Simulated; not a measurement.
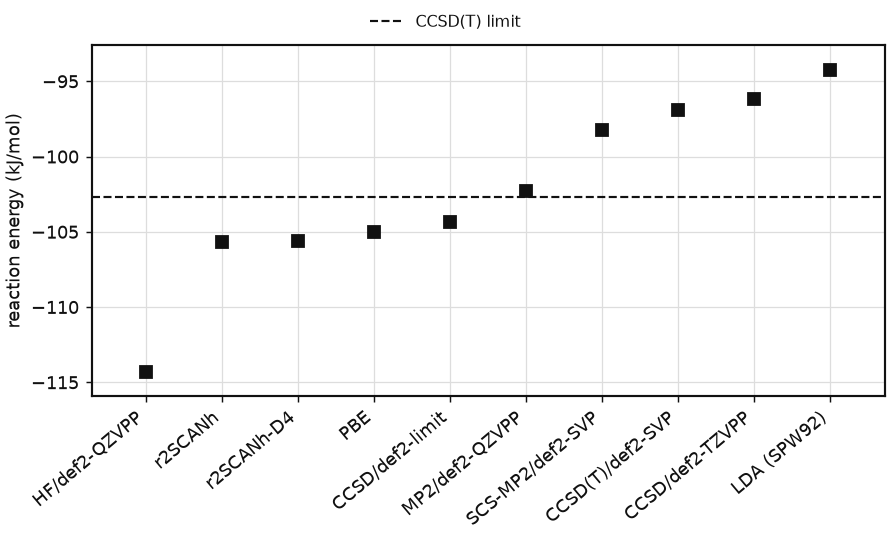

Electronic reaction energy of SnNH₂F ([NH2][Sn][F]) [singlet] + HBr (Br) → SnBrF ([F][Sn][Br]) [singlet] + NH₃ (N) (SMILES in brackets) at several levels (functionals in def2-TZVPP unless a basis is named), isolated molecules at PBE0-D4 triple-zeta geometries, minima by their frequencies, no zero-point or thermal terms. The line is frozen-core CCSD(T) at the basis limit (MP2 extrapolated from triple and quadruple zeta, plus CCSD(T) less MP2 in a smaller set). No dispersion term is added to r2SCANh and PBE. The distance of MP2/def2-QZVPP, SCS-MP2/def2-SVP, CCSD(T)/def2-SVP and CCSD/def2-TZVPP to the limit includes basis error. Core potentials past Kr. The limit lies 8.2 kJ/mol from CCSD(T)/def2-TZVPP, so the line itself is uncertain by a part of that.

Q: What do zero-point energy and temperature add?

A: Zero-point change 11.0 kJ/mol; at 298.15 K and 1 bar the CCSD(T) limit plus thermal terms gives an enthalpy of reaction of −91.3 and a free energy of −93.5 kJ/mol (harmonic PBE0-D4 modes, ideal gas).

Q: What range do the values span, the line included?

A: From −114.3 kJ/mol (HF/def2-QZVPP) to −94.2 kJ/mol (LDA (SPW92)).

Note: no scalar relativity up to krypton; outer-core shells are correlated without core-valence functions, which makes the correlated values less sure; spin-orbit coupling is left out, and with Sn it can shift these values.
